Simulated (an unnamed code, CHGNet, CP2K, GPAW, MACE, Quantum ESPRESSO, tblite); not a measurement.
**Running twisted Janus MoSSe bilayer, 38.21° (42 atoms) with tblite**

Aim: run twisted Janus MoSSe bilayer, 38.21° (42 atoms) in tblite and see how near its forces come to a plane-wave reference.

Program: tblite 0.8.0. Level of theory: the method is named at each step. Results are calculated unless marked as measured.

### Step 1. The starting structure

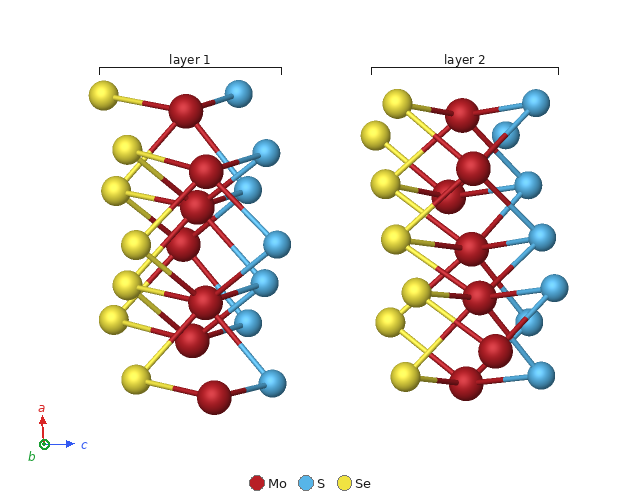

The starting structure, seen from the side, with the c axis across the page (molybdenum red, sulfur blue, selenium yellow).

The cell holds 42 atoms: 14 Mo, 14 S and 14 Se. Cell: a = 8.519 Å, b = 8.519 Å, c = 23.690 Å, α = 90.0°, β = 90.0°, γ = 120.0°. It derives from MoSeS (Janus MoSSe). Janus MoSSe (a = 3.22 Å) under Janus MoSSe (a = 3.22 Å), bilayer, commensurate cell of 7 unit cells a layer, twist 38.21 deg; facing planes 3.23 Å apart; 14 Å of vacuum; layers as built, displaced by a Gaussian of 0.01 Å. Then every atom was moved at random, 0.05 Å r.m.s. a Cartesian component. Regions: layer 1, 21 atoms (7 Mo, 7 S and 7 Se); layer 2, 21 atoms (7 Mo, 7 S and 7 Se). Vacuum lies along c.

The yardstick, on the same geometry:

* method: Kohn-Sham DFT, PBE, PAW, plane waves (unnamed code); cutoff 420 eV, Γ point, fermi-dirac smearing of 0.05 eV; PAW set soft_2
* r.m.s. force component: 0.9024 eV/Å
* longest force: 3.361 eV/Å
* gap (highest filled to lowest empty level): 0.9679 eV
* SCF cycles: 14
* time: 24 s on 4 threads of Arm Neoverse V1, shared host
* CPU time: 90 s

### Step 2. GFN1-xTB

Method: GFN1-xTB tight binding, diagonalisation.

Contents of run.py:

```python
import numpy as np
from ase.io import read
from tblite.ase import TBLite

atoms = read("structure.xyz")
atoms.calc = TBLite(method="GFN1-xTB", electronic_temperature=580, accuracy=1.0, max_iterations=250, mixer_damping=0.4, verbosity=1)
energy = atoms.get_potential_energy()
forces = atoms.get_forces()
print(f"energy {energy:.6f} eV")
print("forces (eV/A)")
for i, (a, f) in enumerate(zip(atoms, forces)):
    print(f"{i:4d} {a.symbol:2s} {f[0]:10.5f} {f[1]:10.5f} {f[2]:10.5f}")
print("charges (e)")
print(np.array2string(atoms.get_charges(), precision=4, suppress_small=True, max_line_width=110, threshold=100000))
```

Contents of structure.xyz:

```xyz
42
Lattice="8.51930 0.00000 0.00000 -4.25965 7.37793 0.00000 0.00000 0.00000 23.69000" Properties=species:S:1:pos:R:3 pbc="T T T"
Mo 0.56824 1.83637 8.70228
S 1.79676 0.29962 10.20897
Se 1.86960 0.36602 7.03948
Mo 0.01815 4.90809 8.72432
S 1.23053 3.51012 10.29733
Se 1.18227 3.53499 7.05986
Mo 3.66654 0.71079 8.73664
S 0.59017 6.79190 10.28051
Se 0.68027 6.63055 6.97244
Mo 3.04650 3.87548 8.76980
S 4.19145 2.48909 10.13695
Se 4.19989 2.46489 7.03190
Mo 2.39256 7.03309 8.67694
S 3.62228 5.54400 10.28051
Se 3.67395 5.65695 6.99589
Mo 6.07980 2.86588 8.73521
S 7.26871 1.39288 10.16325
Se 7.26121 1.36529 6.98310
Mo -2.99206 5.94115 8.69423
S -1.91024 4.51079 10.24095
Se -1.79872 4.53337 7.03356
Mo 4.86380 0.73669 15.05381
S 4.29492 2.45287 16.75262
Se 4.32141 2.49743 13.38675
Mo 2.44768 2.79933 15.29805
S 1.84072 4.59549 16.77773
Se 1.81440 4.59077 13.33107
Mo -2.34937 7.00048 15.26536
S 1.17528 1.49956 16.70287
Se 1.21860 1.44725 13.43436
Mo 0.06389 4.99102 15.18079
S -0.56773 6.74018 16.76518
Se -0.64419 6.69451 13.51372
Mo -0.53407 1.70843 15.11375
S -1.27538 3.58427 16.68747
Se -1.26299 3.53226 13.49335
Mo 2.97353 5.95849 15.09479
S 6.66567 0.35709 16.51880
Se 6.68152 0.34529 13.45284
Mo 5.40993 3.89820 15.12986
S 4.85200 5.62921 16.69411
Se 4.87364 5.59085 13.43057
```

Started as:

```console
$ OMP_NUM_THREADS=1 python run.py > output.txt
```

What it wrote:

```text
------------------------------------------------------------
  cycle        total energy    energy error   density error
------------------------------------------------------------
      1     -126.9363056825  -1.2693527E+02   7.2837824E-01
      2      18.36252028369   1.4529883E+02   1.2872355E+00
      3      2010.893960377   1.9925314E+03   3.1803045E+00
      4     -81.37848151220  -2.0922724E+03   6.6184972E-01
      5      39.44666531010   1.2082515E+02   1.2851225E+00
      6      186.6974384867   1.4725077E+02   1.5230188E+00
      7      99.77962289563  -8.6917816E+01   1.3285843E+00
      8      314.4499835812   2.1467036E+02   1.6995598E+00
      9      212.1245303263  -1.0232545E+02   1.4613313E+00
     10      3.981016486644  -2.0814351E+02   8.7345952E-01
     11     -74.91659521563  -7.8897612E+01   5.5908504E-01
     12     -128.4029496588  -5.3486354E+01   2.6386820E-01
     13     -129.4868168526  -1.0838672E+00   1.9964927E-01
     14     -129.6036820218  -1.1686517E-01   1.5640838E-01
     15     -129.5877539391   1.5928083E-02   1.3940785E-01
     16     -129.4895681289   9.8185810E-02   1.2935789E-01
     17     -129.4907258325  -1.1577036E-03   1.1349426E-01
     18     -129.5562228129  -6.5496980E-02   9.2216338E-02
     19     -129.6109111538  -5.4688341E-02   7.8168398E-02
     20     -129.6831701725  -7.2259019E-02   5.6174050E-02
     21     -129.6991598695  -1.5989697E-02   4.7005695E-02
     22     -129.7005949988  -1.4351293E-03   4.5451311E-02
     23     -129.7035265443  -2.9315455E-03   4.1991362E-02
     24     -129.7120450816  -8.5185372E-03   2.2536369E-02
[...]
36     -129.7161974051  -1.3294030E-07   8.3637543E-05
     37     -129.7161974747  -6.9652316E-08   7.3732737E-05
     38     -129.7161975157  -4.0990869E-08   6.8746918E-05
     39     -129.7161976004  -8.4717385E-08   6.5256470E-05
     40     -129.7161976872  -8.6712078E-08   5.9179905E-05
     41     -129.7161977667  -7.9566661E-08   5.2485125E-05
     42     -129.7161978204  -5.3642538E-08   4.6527831E-05
     43     -129.7161980005  -1.8013694E-07   1.1528844E-05
------------------------------------------------------------
energy -3529.757537 eV
forces (eV/A)
   0 Mo    0.53154   -1.57557   -0.26814
   1 S    -0.07859    0.68788    1.18226
   2 Se   -0.44059    0.19824   -0.46841
   3 Mo   -0.54307    0.89355    0.65120
   4 S    -0.15549    0.10990    0.99724
   5 Se    0.79280    0.11289   -1.03904
   6 Mo   -0.26571   -0.54280   -1.70970
   7 S     0.25499   -1.03510    0.92120
   8 Se   -0.91221    0.21158   -0.25970
   9 Mo   -1.57046    0.54259   -2.72399
  10 S     1.11304   -0.56511    3.16714
  11 Se    0.41614    0.12894   -0.44327
  12 Mo    0.85683   -0.56204    0.42287
  13 S     0.42241    1.23688    0.74093
  14 Se    0.01352   -0.25760   -0.07386
  15 Mo   -0.63195   -1.58945   -2.04465
  16 S     0.05789    0.16834    1.86429
  17 Se    0.07212    0.54686   -0.30858
  18 Mo   -1.11684    0.12596   -0.22186
  19 S     1.08502    0.95521    1.80570
  20 Se    0.09306    0.20783   -0.95048
  21 Mo   -0.66263    0.29047    1.20393
  22 S     0.27547   -0.10858    0.39891
  23 Se   -0.75127    0.10454   -0.18860
[...]
34 S     0.47586   -0.48380    0.20208
  35 Se    0.56978   -0.03705   -0.53624
  36 Mo    1.31901   -0.61306   -0.12429
  37 S     0.15622    0.18040    2.16978
  38 Se    0.38047    0.20062   -1.54752
  39 Mo    0.46055   -0.60051    0.51811
  40 S    -0.52678   -0.01392    0.80530
  41 Se   -0.05474    0.83260   -0.30283
charges (e)
[ 0.2188 -0.1824 -0.0576  0.1715 -0.1731 -0.0489  0.248  -0.182  -0.044   0.2554 -0.1779 -0.0649  0.2234
 -0.1791 -0.0554  0.2405 -0.185  -0.0521  0.2271 -0.1775 -0.0485  0.2029 -0.155  -0.0565  0.2228 -0.1524
 -0.0573  0.2254 -0.1573 -0.0638  0.2055 -0.1527 -0.0524  0.2414 -0.1677 -0.0539  0.21   -0.1676 -0.0505
  0.2428 -0.1655 -0.0547]
```

Banners, paths, timers and routine set-up lines are dropped from the logs unmarked, and long logs keep their key lines alone; longer cuts are marked.

Against the reference:

```
r.m.s. force component                  : 0.9462 eV/Å
r.m.s. difference of force components   : 430.2 meV/Å
longest difference of force vectors     : 1238 meV/Å
force difference over r.m.s. force      : 47.68 %
slope of forces against the reference's : 0.9361
correlation of force components         : 0.8927
```

Length of the force difference by element (eV/Å):

| element | atoms | mean | most |
| --- | --- | --- | --- |
| Mo | 14 | 0.66 | 1.0 |
| S | 14 | 0.97 | 1.2 |
| Se | 14 | 0.40 | 0.97 |

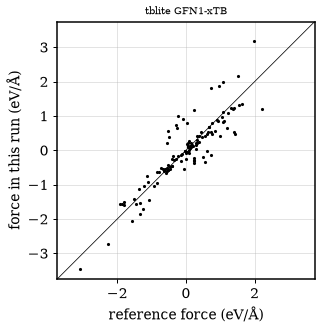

Force components against those of the reference; the line marks equality.

Local excerpt of 11 atoms (numbers count through the whole input) about S32, picked at random; x, y, z are measured from there.

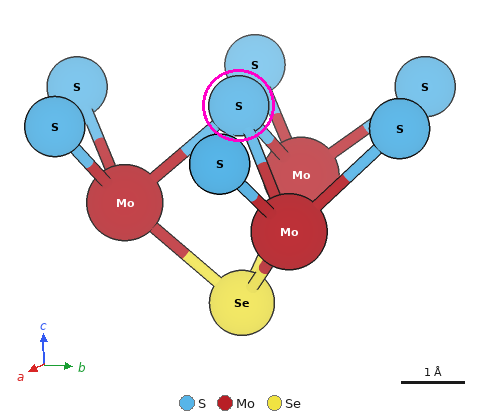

The atoms of the table, within 3.3 Å (arrows a, b, c point along x, y, z); some may hide others; the central atom is ringed.

```csv
atom,x,y,z,distance (Å),bonds,Mulliken charge (e),Fx,Fy,Fz (eV/Å)
S32,0.00,0.00,0.00,0.00,3,-0.15,0.67,-0.16,0.65
Mo28,-1.78,0.26,-1.50,2.34,6,0.23,-1.57,1.19,-1.85
Mo31,0.63,-1.75,-1.58,2.44,6,0.21,-0.51,-0.63,-0.37
Mo22,1.17,1.37,-1.71,2.49,6,0.20,-0.66,0.29,1.20
S38,2.97,0.99,-0.25,3.15,3,-0.17,0.16,0.18,2.17
S23,0.60,3.09,-0.01,3.15,3,-0.15,0.28,-0.11,0.40
S26,2.41,-2.14,0.01,3.22,3,-0.15,-0.01,0.10,0.56
S35,-0.71,-3.16,-0.08,3.24,3,-0.17,0.48,-0.48,0.20
Se33,-0.08,-0.05,-3.25,3.25,3,-0.05,0.12,-0.27,-1.44
S41,-3.10,-1.11,-0.07,3.29,3,-0.17,-0.53,-0.01,0.81
S29,-2.52,2.14,-0.06,3.30,3,-0.16,0.05,-1.42,1.98
```

Atoms are counted from 1 here, from 0 in the log.

Forces lie 48 % from the reference's.

### Step 3. Summary of results

```yaml
force_difference_from_the_reference: tblite GFN1-xTB, 48 %
```

What this shows: Tight binding differs by 48 % (tblite GFN1-xTB); it is another model, with fitted parameters of its own, and the xTB methods hold dispersion. Periodic xTB results under one method name differ between programs and library versions. The reference's PBE has no dispersion term, which matters for the binding between molecules or layers. The electronic-structure runs sample only Γ, in a cell whose shortest periodic width is 7 Å.

[Also dropped from logs without a mark: logging warnings of Python, and SIESTA's first energy breakdown and zero terms.]

[Logs are printed without paths, hosts, clocks, repeated set-up lines and the standing remarks that a program may print on its own settings, such as how far it seeks lower states.]

[Hosts, paths, dates, database ids (printed as entryN), source tags and the programs' standing remarks are cut or masked in the printed files.]

[This study's Quantum ESPRESSO runs used version 7.5.]
